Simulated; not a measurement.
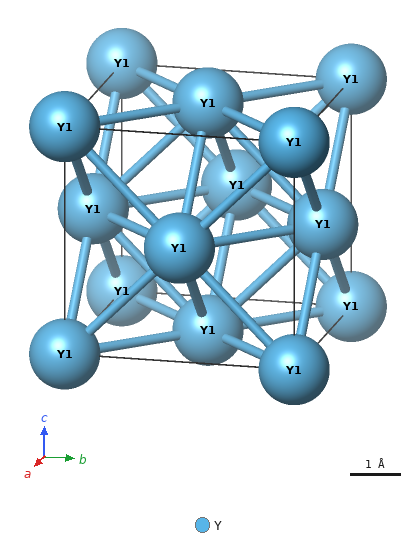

Fig. 1: The starting structure (ball-and-stick view of the cell 4 times as large as that of the calculation, set on its symmetry axes, seen slightly off an axis; atoms are numbered from 1 in the order of the input).

Run report: Y, geometry relaxation

Y (1 atom in the cell), computed with DFT, PBE, PAW with the program's earlier generated frozen-core files (soft_1), scalar-relativistic, PAW set soft_1, no spin polarisation.

The structure was built on a prototype by a generator; it need not be a known phase. It belongs to a series of runs on one base structure; here: cell and atoms relaxed from a first guess. Figures and captions count atoms from 1; the log counts them from 0 in places.

**The input**
```yaml
crystal:
  lattice:
    - [0.0, 2.371948353, 2.371948353]
    - [2.371948353, 0.0, 2.371948353]
    - [2.371948353, 2.371948353, 0.0]
  atoms:
    - { symbol: "Y", position: [0.0, 0.0, 0.0] }
kpoints:
  mp_grid: { grid: [12, 12, 12] }
scf:
  occupations: { method: fermi_dirac, width: 0.03 }
hamiltonian:
  xc: pbe
  pseudopotentials: { kind: paw, paw: { folder: soft_1 } }
output:
  forces: true
  stress: true
relax:
  f_tol: 0.005
  max_steps: 80
  cell: {}
```

Hardware: 1 thread of Arm Neoverse V1, 112 GiB of memory available, shared host.

Launch command:
```bash
dft run input.yaml --threads 1 --pin off --max-ram 2048MiB --backend cpu --events-out ev --progress --plain --runs-dir out
```

**What the program printed**
```
Engine: dft, aarch64-unknown-linux-gnu
Pseudopotentials: kind: paw
Pseudopotential: Y, paw, valence charge 11, recommended cutoff 420 eV (normal), [file]
Functional definition: PBE
  parameter kappa = 0.804
  parameter beta = 0.06672455060314922
  exchange = pbe_x(kappa = kappa, mu = beta*pi^2/3)
  correlation = pbe_c(beta = beta)
Crystal: 1 atoms, lattice volume = 26.690 Å³
Basis set: ecut = 420 eV, 531 PW (Γ), exchange–correlation on 48×48×48 points (8 copies of the dense FFT grid, shifted against one another)
Bands: 10, of which v1, the nominal top of the filled ones, is band 6 counted from 1 (5 counted from 0)
Symmetry: 48 space group operations
Space group: Fm-3m (ITA 225), of the structure as read, at distance tolerance 3.0e-5 Å
k-points: 72 of 1728
Non-local potential: Y, projectors of the file, l = 0: 3, l = 1: 2, l = 2: 2, l = 3: 1
PAW form: soft (Blöchl's): semilocal exchange-correlation on the pseudo side does not see the compensation charge
PAW one-centre angular grid: Y, 590 points (default); XC on 64 Gauss nodes
Initial density: superposition of atomic densities (chi_scale 0.1, normalization cell)
Initial wavefunctions: pseudopotential atomic-orbital guess
Functional: x = pbe(κ = 0.804, μ = 0.2195149727645171), c = pbe(β = 0.06672455060314922)
SCF iter   1: F=—  HF=-3848.524191 eV  |F-HF|=—  |Δ(HF+E_count)|=         —  Δρ=1.33e-2  dr2=6.29e-2  ethr=3.10e-3  ⟨swp⟩=5.5  Hψ=4269  notcnv=0
preconditioner: auto → none  [insulator: Δε(μ)=0.078 eV  Ē_g=5.219 eV  σ=0.030 eV  W_gap=0.55  n_scr=8 (ndim 8)  ℏωp=12.4 eV  f_vac=0.000  D(μ)=1.91/eV (n_scr^D=14)  ε∞_Penn≈6.7]
SCF iter   2: F=—  HF=-3848.502342 eV  |F-HF|=—  |Δ(HF+E_count)|=   2.18e-2  Δρ=4.07e-3  dr2=3.82e-3  ethr=5.72e-4  ⟨swp⟩=3.0  Hψ=1995  notcnv=0  defer=14
SCF iter   3: F=—  HF=-3848.502225 eV  |F-HF|=—  |Δ(HF+E_count)|=   1.17e-4  Δρ=1.35e-3  dr2=2.71e-4  ethr=3.47e-5  ⟨swp⟩=2.9  Hψ=1341  notcnv=0  defer=14
SCF iter   4: F=—  HF=-3848.502318 eV  |F-HF|=—  |Δ(HF+E_count)|=   9.36e-5  Δρ=6.98e-5  dr2=6.67e-7  ethr=2.46e-6  ⟨swp⟩=2.0  Hψ=1028  notcnv=0  defer=14
SCF iter   5: F=—  HF=-3848.502320 eV  |F-HF|=—  |Δ(HF+E_count)|=   1.75e-6  Δρ=6.60e-6  dr2=2.66e-9  ethr=9.09e-10  ⟨swp⟩=4.1  Hψ=2205  notcnv=0
SCF iter   6: F=-3848.502320 eV  HF=-3848.502320 eV  |F-HF|=1.05e-11  |Δ(HF+E_count)|=  5.31e-10  Δρ=2.84e-7  dr2=7.42e-12  ethr=2.42e-11  ⟨swp⟩=1.1  Hψ=2049  notcnv=0
SCF 1 converged in 6 iterations: F = -3848.502320 eV  dr2 = 7.42e-12
  greatest PAW one-centre occupation: 0.994 electrons in one spin orbital (limit 2), on the Y atom at site 0 (counted from 0), in its partial waves of l = 0
relax step   1: F+E_penalty+E_count = -3848.50231996 eV  Δ(F+E_penalty+E_count) = +0.000e0 eV  max|allowed force component| = 0.000e0 eV/Å  Δτ_max = 0.0000 Å  P = +10.455 GPa  Ω = 26.690 Å³  (6 SCF iters, dr2 threshold 1.00e-7 eV, accepted)
Crystal: 1 atoms, lattice volume = 30.787 Å³
Basis set: ecut = 420 eV, 609 PW (Γ), exchange–correlation on 48×48×48 points (8 copies of the dense FFT grid, shifted against one another)
Initial density: handed on by an earlier stage of this run
Initial wavefunctions: those handed on with the density
iter 1 solved again at ethr=1.10e-5 eV; its pass at ethr=3.10e-3 eV (dr2=1.21e-3 eV) is discarded
SCF iter   1: F=—  HF=-3848.654854 eV  |F-HF|=—  |Δ(HF+E_count)|=         —  Δρ=2.64e-3  dr2=1.25e-3  ethr=1.10e-5  ⟨swp⟩=1.3  Hψ=5388  notcnv=0
preconditioner: auto → none  [metal: Δε(μ)=0.044 eV  Ē_g=4.594 eV  σ=0.030 eV  W_gap=0.32  n_scr=8 (ndim 8)  ℏωp=11.6 eV  f_vac=0.000  D(μ)=1.84/eV (n_scr^D=14)]
SCF iter   2: F=—  HF=-3848.654648 eV  |F-HF|=—  |Δ(HF+E_count)|=   2.06e-4  Δρ=9.44e-4  dr2=1.13e-4  ethr=1.10e-5  ⟨swp⟩=2.4  Hψ=1114  notcnv=0
SCF iter   3: F=—  HF=-3848.654725 eV  |F-HF|=—  |Δ(HF+E_count)|=   7.67e-5  Δρ=2.84e-4  dr2=9.08e-6  ethr=1.03e-6  ⟨swp⟩=2.3  Hψ=1052  notcnv=0
SCF iter   4: F=—  HF=-3848.654738 eV  |F-HF|=—  |Δ(HF+E_count)|=   1.29e-5  Δρ=1.88e-5  dr2=3.11e-8  ethr=9.09e-10  ⟨swp⟩=3.0  Hψ=2623  notcnv=0
SCF iter   5: F=-3848.654738 eV  HF=-3848.654738 eV  |F-HF|=1.82e-11  |Δ(HF+E_count)|=   5.65e-9  Δρ=5.01e-7  dr2=1.87e-11  ethr=2.82e-10  ⟨swp⟩=1.1  Hψ=2136  notcnv=0
SCF 2 converged in 5 iterations: F = -3848.654738 eV  dr2 = 1.87e-11
relax step   2: F+E_penalty+E_count = -3848.65473766 eV  Δ(F+E_penalty+E_count) = -1.524e-1 eV  max|allowed force component| = 0.000e0 eV/Å  Δτ_max = 0.0000 Å  P = +2.240 GPa  Ω = 30.787 Å³  energy of the carried Pulay correction = -1.313e-4 eV  (5 SCF iters, dr2 threshold 1.00e-7 eV, accepted)
Crystal: 1 atoms, lattice volume = 32.129 Å³
iter 1 solved again at ethr=5.54e-7 eV; its pass at ethr=3.10e-3 eV (dr2=6.10e-5 eV) is discarded
SCF iter   1: F=—  HF=-3848.665444 eV  |F-HF|=—  |Δ(HF+E_count)|=         —  Δρ=6.33e-4  dr2=6.39e-5  ethr=5.54e-7  ⟨swp⟩=2.3  Hψ=5640  notcnv=0
preconditioner: auto → none  [metal: Δε(μ)=0.015 eV  Ē_g=4.452 eV  σ=0.030 eV  W_gap=0.12  n_scr=8 (ndim 8)  ℏωp=11.3 eV  f_vac=0.000  D(μ)=1.75/eV (n_scr^D=14)]
SCF iter   2: F=—  HF=-3848.665447 eV  |F-HF|=—  |Δ(HF+E_count)|=   3.48e-6  Δρ=2.68e-4  dr2=1.09e-5  ethr=5.54e-7  ⟨swp⟩=2.9  Hψ=1079  notcnv=0
SCF iter   3: F=—  HF=-3848.665454 eV  |F-HF|=—  |Δ(HF+E_count)|=   6.41e-6  Δρ=5.21e-5  dr2=3.12e-7  ethr=9.87e-8  ⟨swp⟩=2.5  Hψ=858  notcnv=0
SCF iter   4: F=-3848.665454 eV  HF=-3848.665454 eV  |F-HF|=6.85e-10  |Δ(HF+E_count)|=   3.22e-7  Δρ=7.31e-6  dr2=4.72e-9  ethr=9.09e-10  ⟨swp⟩=4.0  Hψ=1933  notcnv=0
SCF 3 converged in 4 iterations: F = -3848.665454 eV  dr2 = 4.72e-9
  greatest PAW one-centre occupation: 0.993 electrons in one spin orbital (limit 2), on the Y atom at site 0 (counted from 0), in its partial waves of l = 0
relax step   3: F+E_penalty+E_count = -3848.66545413 eV  Δ(F+E_penalty+E_count) = -1.072e-2 eV  max|allowed force component| = 0.000e0 eV/Å  Δτ_max = 0.0000 Å  P = +0.380 GPa  Ω = 32.129 Å³  energy of the carried Pulay correction = -1.682e-4 eV  (4 SCF iters, dr2 threshold 1.00e-7 eV, accepted)
Crystal: 1 atoms, lattice volume = 32.463 Å³
iter 1 solved again at ethr=2.33e-8 eV; its pass at ethr=3.10e-3 eV (dr2=2.56e-6 eV) is discarded
SCF iter   1: F=—  HF=-3848.665804 eV  |F-HF|=—  |Δ(HF+E_count)|=         —  Δρ=1.44e-4  dr2=3.14e-6  ethr=2.33e-8  ⟨swp⟩=3.0  Hψ=5408  notcnv=0
preconditioner: auto → none  [metal: Δε(μ)=0.020 eV  Ē_g=4.417 eV  σ=0.030 eV  W_gap=0.17  n_scr=8 (ndim 8)  ℏωp=11.3 eV  f_vac=0.000  D(μ)=1.74/eV (n_scr^D=14)]
SCF iter   2: F=—  HF=-3848.665803 eV  |F-HF|=—  |Δ(HF+E_count)|=   4.97e-7  Δρ=6.48e-5  dr2=6.31e-7  ethr=2.33e-8  ⟨swp⟩=2.5  Hψ=867  notcnv=0
SCF iter   3: F=-3848.665804 eV  HF=-3848.665804 eV  |F-HF|=4.62e-9  |Δ(HF+E_count)|=   4.10e-7  Δρ=9.85e-6  dr2=1.20e-8  ethr=9.09e-10  ⟨swp⟩=2.0  Hψ=2517  notcnv=0
SCF 4 converged in 3 iterations: F = -3848.665804 eV  dr2 = 1.20e-8
relax step   4: F+E_penalty+E_count = -3848.66580366 eV  Δ(F+E_penalty+E_count) = -3.495e-4 eV  max|allowed force component| = 0.000e0 eV/Å  Δτ_max = 0.0000 Å  P = -0.034 GPa  Ω = 32.463 Å³  energy of the carried Pulay correction = -1.769e-4 eV  (3 SCF iters, dr2 threshold 1.00e-7 eV, accepted)
Initial wavefunctions: pseudopotential atomic-orbital guess (no wavefunctions were taken with the density)
iter 1 solved again at ethr=7.65e-8 eV; its pass at ethr=3.10e-3 eV (dr2=8.42e-6 eV) is discarded
SCF iter   1: F=—  HF=-3848.665955 eV  |F-HF|=—  |Δ(HF+E_count)|=         —  Δρ=8.88e-5  dr2=3.07e-7  ethr=7.65e-8  ⟨swp⟩=3.0  Hψ=6500  notcnv=0
preconditioner: auto → none  [metal: Δε(μ)=0.020 eV  Ē_g=4.418 eV  σ=0.030 eV  W_gap=0.17  n_scr=8 (ndim 8)  ℏωp=11.3 eV  f_vac=0.000  D(μ)=1.74/eV (n_scr^D=14)]
SCF iter   2: F=—  HF=-3848.665955 eV  |F-HF|=—  |Δ(HF+E_count)|=   7.51e-8  Δρ=4.35e-5  dr2=7.11e-8  ethr=2.79e-9  ⟨swp⟩=1.0  Hψ=723  notcnv=0
SCF iter   3: F=—  HF=-3848.665956 eV  |F-HF|=—  |Δ(HF+E_count)|=   2.46e-7  Δρ=1.28e-6  dr2=1.23e-10  ethr=6.46e-10  ⟨swp⟩=2.0  Hψ=1113  notcnv=0
SCF iter   4: F=-3848.665956 eV  HF=-3848.665956 eV  |F-HF|=2.73e-12  |Δ(HF+E_count)|=  1.76e-10  Δρ=1.58e-7  dr2=7.24e-12  ethr=1.00e-12  ⟨swp⟩=5.5  Hψ=2490  notcnv=0
SCF 5 converged in 4 iterations: F = -3848.665956 eV  dr2 = 7.24e-12
relax step   5: F+E_penalty+E_count = -3848.66595565 eV  Δ(F+E_penalty+E_count) = -1.520e-4 eV  max|allowed force component| = 0.000e0 eV/Å  Δτ_max = 0.0000 Å  P = -0.032 GPa  Ω = 32.463 Å³  stress off target by 3.22e-2 GPa  SCF on the basis re-selected at this cell (its energy is not comparable with the rows above)  (4 SCF iters)
```

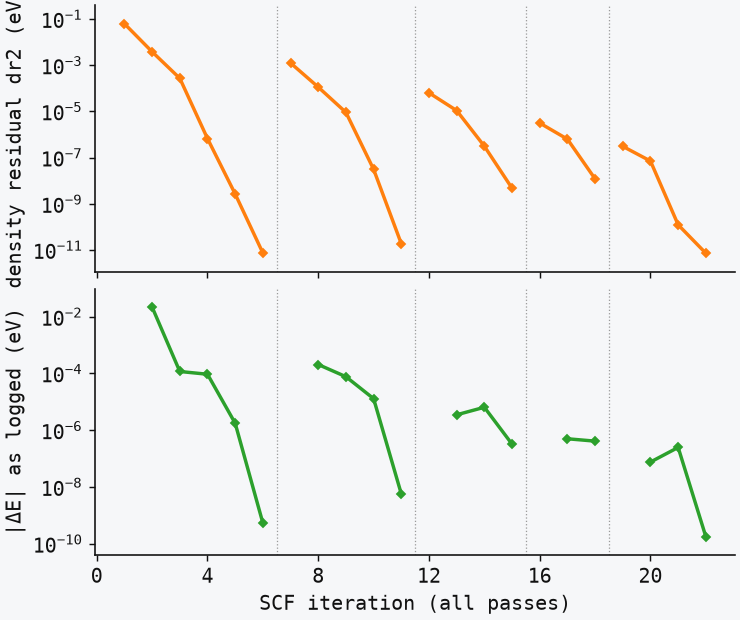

Fig. 2: Convergence of the self-consistent field: density residual dr2 and size of the energy change against the SCF iteration. The dotted lines part the SCF passes of the relaxation: geometry steps, rejected trials and re-solves on a re-selected basis. The 5 passes take 3 to 6 iterations each, 22 in all.

```
basis re-selected at this cell: Δ(F+E_penalty+E_count) = -1.520e-4 eV, ΔP = +0.001 GPa vs the last step (what re-selecting the basis moved, of the pressure what is left beyond the Pulay correction that the steps carried, after the strain that the cell walked since its last selection, with what the two solves' SCF thresholds leave and, on support functions, any second-order correction that the steps lacked; it is no measure of the basis error at this ecutwfc). This SCF's stress stands 3.22e-2 GPa from its target on what of the cell is left free (relax.cell.stress_tol is 5.00e-2 GPa) and its largest allowed force component is 0.00e0 eV/Å (relax.f_tol is 5.00e-3 eV/Å): within both
SCF converged after 4 iterations
Free energy (F): -3848.665956 eV
Harris-Foulkes:  -3848.665956 eV  (|F-HF|=2.73e-12)
Internal energy: -3848.660803 eV  (E = F + TS)
E sigma→0 (E₀):  -3848.663380 eV
Entropy (-TS):   -0.005152 eV (-5.152 meV/atom)
Fermi energy:    9.556984 eV
--- Per-component energies (eV) ---
  E_band       = -119.361667
  E_kinetic    = 315.420523
  E_local      = -598.090672  (includes V_loc(G=0)·N_el)
  E_nonlocal   = 27.095744
  E_hartree    = 189.765801
  E_xc         = -178.382776
  E_vxc        = -205.158411  (∫ρ·V_xc dr)
  E_paw        = -2815.696567  (= ΣΔE_a)
  E_vpaw       = -38.160541  (= ΣTr[D̂ρ^β])
  E_aug_tail   = 0.000023  (compensation charges beyond the density's cutoff)
  E_ewald      = -788.772879
  E_smearing   = -0.005152  (= −TS)
  E_closure    = -0.000000  (closes the sum)
  Σ components = -3848.665956   (vs F -3848.665956, Δ=0.00e0)
--- Forces (eV/Å), atoms counted from 1 ---
  atom   1  Y     -0.00000000    -0.00000000    -0.00000000
  max |Σ_I F_I| component: 5.75e-32 eV/Å
--- Stress (GPa, compression-positive) ---
       -0.032164      -0.000000      -0.000000
       -0.000000      -0.032164       0.000000
       -0.000000       0.000000      -0.032164
  P = ⅓ Tr σ = -0.0322 GPa (-0.322 kbar)
--- Relaxed structure (4 steps of the walk, 4 accepted, 1 SCFs on fresh bases) ---
  F+E_penalty+E_count = -3848.66595565 eV   max|allowed force component| = 0.000e0 eV/Å   (the final SCF, on the basis selected at the relaxed cell)
  cell:  # Å, volume = 32.4627 Å³
    - [-7.08575199495925e-34, 2.5319287746599084, 2.5319287746599084]
    - [2.5319287746599084, -2.722839168364759e-34, 2.5319287746599084]
    - [2.5319287746599084, 2.5319287746599084, 1.8789184371302506e-34]
  atoms:
    - { symbol: Y, position: [0.0, 0.0, 0.0] }
```

**Trajectory as extended XYZ (Å, eV, eV/Å), 5 frames, from step=1 to step=5**
```
1
Lattice="0.0000 2.3719 2.3719 2.3719 0.0000 2.3719 2.3719 2.3719 0.0000" Properties=species:S:1:pos:R:3:forces:R:3 step=1 energy=-3848.50232 pressure_GPa=10.45
Y     0.0000    0.0000    0.0000    0.0000   0.0000   0.0000
1
Lattice="0.0000 2.4876 2.4876 2.4876 0.0000 2.4876 2.4876 2.4876 0.0000" Properties=species:S:1:pos:R:3:forces:R:3 step=2 energy=-3848.65474 pressure_GPa=2.24
Y     0.0000    0.0000    0.0000    0.0000   0.0000   0.0000
1
Lattice="0.0000 2.5232 2.5232 2.5232 0.0000 2.5232 2.5232 2.5232 0.0000" Properties=species:S:1:pos:R:3:forces:R:3 step=3 energy=-3848.66545 pressure_GPa=0.38
Y     0.0000    0.0000    0.0000    0.0000   0.0000   0.0000
1
Lattice="0.0000 2.5319 2.5319 2.5319 0.0000 2.5319 2.5319 2.5319 0.0000" Properties=species:S:1:pos:R:3:forces:R:3 step=4 energy=-3848.66580 pressure_GPa=-0.03
Y     0.0000    0.0000    0.0000    0.0000   0.0000   0.0000
1
Lattice="0.0000 2.5319 2.5319 2.5319 0.0000 2.5319 2.5319 2.5319 0.0000" Properties=species:S:1:pos:R:3:forces:R:3 step=5 energy=-3848.66596 pressure_GPa=-0.03
Y     0.0000    0.0000    0.0000    0.0000   0.0000   0.0000
```

**Results in brief**

```json
{"quantity": "outcome", "value": "converged"}
{"quantity": "space group (tolerance 0.01 Å)", "value": "Fm-3m (225)"}
{"quantity": "electrons treated", "value": "11"}
{"quantity": "free energy", "value": "−3848.6660 eV"}
{"quantity": "Fermi energy", "value": "9.557 eV"}
{"quantity": "pressure", "value": "−0.03 GPa"}
{"quantity": "final volume", "value": "32.46 Å³"}
{"quantity": "largest force (length of the vector) at the end", "value": "under 0.001 eV/Å"}
{"quantity": "final cell", "value": "a = 3.581 Å, b = 3.581 Å, c = 3.581 Å, α = 60.00°, β = 60.00°, γ = 60.00°"}
{"quantity": "wall time", "value": "5 s"}
{"quantity": "peak memory", "value": "0.3 GiB"}
```
